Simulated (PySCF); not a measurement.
# C4H7N (N-methylpropargylamine): MP2/aug-pc-1

What is the vertical ionisation energy of C4H7N (N-methylpropargylamine) at MP2/aug-pc-1? The job is set up through a Python script.

The results are computed with PySCF 2.14.0.

## (1) The molecule

The species is C4H7N (12 atoms), meant as a singlet with charge 0. As SMILES, `C#CCNC`. The coordinates come from a PBE0-D4/def2-TZVP relaxation. This is a higher conformer, about 7 kJ/mol above the lowest found by a separate search.

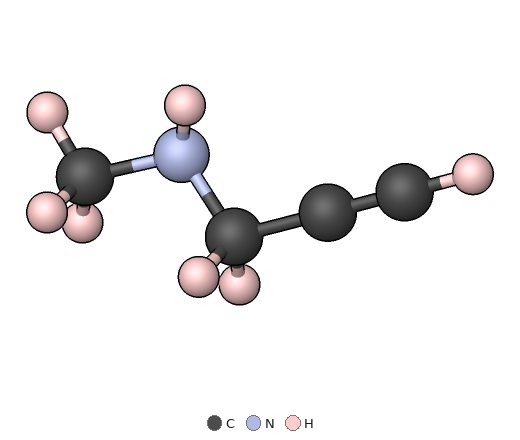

Viewed from a chosen angle; carbon dark grey, nitrogen light blue, hydrogen pink.

## (2) The energy at MP2/aug-pc-1

File run.py:

```python
from pyscf import gto, mp

mol = gto.M(
    atom='''
C     -5.247014     1.671841     0.639672
C     -3.094049     1.336792     0.013417
C     -0.467329     0.951099    -0.694852
N      0.551800    -1.357390     0.373221
C      3.231621    -1.612314    -0.086549
H     -7.163385     1.958323     1.177488
H     -0.334104     0.830346    -2.759567
H      0.619641     2.648829    -0.144564
H      0.182170    -1.402366     2.248774
H      3.933276    -3.315336     0.839983
H      4.365078     0.008693     0.572209
H      3.567803    -1.823208    -2.115170
''',
    unit='bohr',
    basis='aug-pc-1',
    verbose=3,
    charge=0,
    max_memory=1860,
    spin=0,
)

mf = mol.RHF()
mf.conv_tol = 1e-10
mf.kernel()
if not mf.converged:
    mf = mf.newton().run(mf.mo_coeff, mf.mo_occ)

pt = mp.MP2(mf, frozen=5).run()
energy = pt.e_tot
print('E(%s) = %.9f' % ('MP2', energy))
```

Started as:

```sh
$ OMP_NUM_THREADS=1 python run.py
```

The program printed:

```text
converged SCF energy = -209.8725130325
E(RMP2) = -210.606293068112  E_corr = -0.7337800356125
E(SCS-RMP2) = -210.598586456796  E_corr = -0.726073424295751
E(MP2) = -210.606293068
```

Wall time 20 s (1 thread of Arm Neoverse V1, shared host); peak memory 1.4 GiB.

## (3) The doublet cation

File run.py:

```python
from pyscf import gto, mp

mol = gto.Mole()
mol.atom = [
    ('C', (-2.776600, 0.884700, 0.338500)),
    ('C', (-1.637300, 0.707400, 0.007100)),
    ('C', (-0.247300, 0.503300, -0.367700)),
    ('N', (0.292000, -0.718300, 0.197500)),
    ('C', (1.710100, -0.853200, -0.045800)),
    ('H', (-3.790700, 1.036300, 0.623100)),
    ('H', (-0.176800, 0.439400, -1.460300)),
    ('H', (0.327900, 1.401700, -0.076500)),
    ('H', (0.096400, -0.742100, 1.190000)),
    ('H', (2.081400, -1.754400, 0.444500)),
    ('H', (2.309900, 0.004600, 0.302800)),
    ('H', (1.888000, -0.964800, -1.119300)),
]
mol.basis = 'aug-pc-1'
mol.spin = 1
mol.charge = 1
mol.max_memory = 1860
mol.verbose = 4
mol.build()

calc0 = mol.UHF()
calc0.conv_tol = 1e-10
calc0.kernel()
if not calc0.converged:
    calc0 = calc0.newton().run(calc0.mo_coeff, calc0.mo_occ)

pt = mp.MP2(calc0, frozen=5).run()
energy = pt.e_tot
print(f'total energy: {energy:.8f} hartree')
```

Started as:

```sh
$ OMP_NUM_THREADS=1 python run.py
```

The program printed:

```text
PySCF version 2.14.0

[... 140 lines left out ...]
converged SCF energy = -209.58225924655  <S^2> = 0.7656867  2S+1 = 2.0156257
[... 1 line left out ...]
******** <class 'pyscf.mp.ump2.UMP2'> ********
nocc = (np.int64(14), np.int64(13)), nmo = (173, 173)
frozen orbitals 5
E(UMP2) = -210.269301821289  E_corr = -0.687042574738824
E(SCS-UMP2) = -210.26365506005  E_corr = -0.681395813499803
E_corr(same-spin) = -0.165063780215521
E_corr(oppo-spin) = -0.521978794523302
total energy: -210.26930182 hartree
```

Wall time 77 s (1 thread of Arm Neoverse V1, shared host); peak memory 2 GiB.

## (4) Summary of results

At MP2/aug-pc-1, 5 core orbitals frozen:

| quantity | value |
| --- | --- |
| singlet C4H7N: total energy | -210.60629 Eh |
| singlet C4H7N: dipole moment (Hartree–Fock density) | 1.30 D |
| singlet C4H7N: HOMO energy (Hartree–Fock orbitals) | -10.20 eV |
| singlet C4H7N: LUMO energy (Hartree–Fock orbitals) | 0.82 eV |
| singlet C4H7N: HOMO–LUMO gap (Hartree–Fock orbitals) | 11.01 eV |
| singlet C4H7N: correlation energy (5 core orbitals frozen) | -733.8 mEh |
| doublet cation: total energy | -210.26930 Eh |
| doublet cation: HOMO energy (Hartree–Fock orbitals) (highest over α and β) | -15.29 eV |
| doublet cation: LUMO energy (Hartree–Fock orbitals) (lowest over α and β) | -5.71 eV |
| doublet cation: correlation energy (5 core orbitals frozen) | -687.0 mEh |
| doublet cation: ⟨S²⟩ of the reference determinant | 0.766 |
| vertical ionisation energy (to the doublet cation) | 9.170 eV |

**Reading.** The vertical ionisation energy comes to 9.17 eV (211 kcal/mol). Mulliken charges (singlet C4H7N) of the mean-field density run from -1.57 on N4 to +0.42 on C3; in a basis this large or diffuse they mean little.
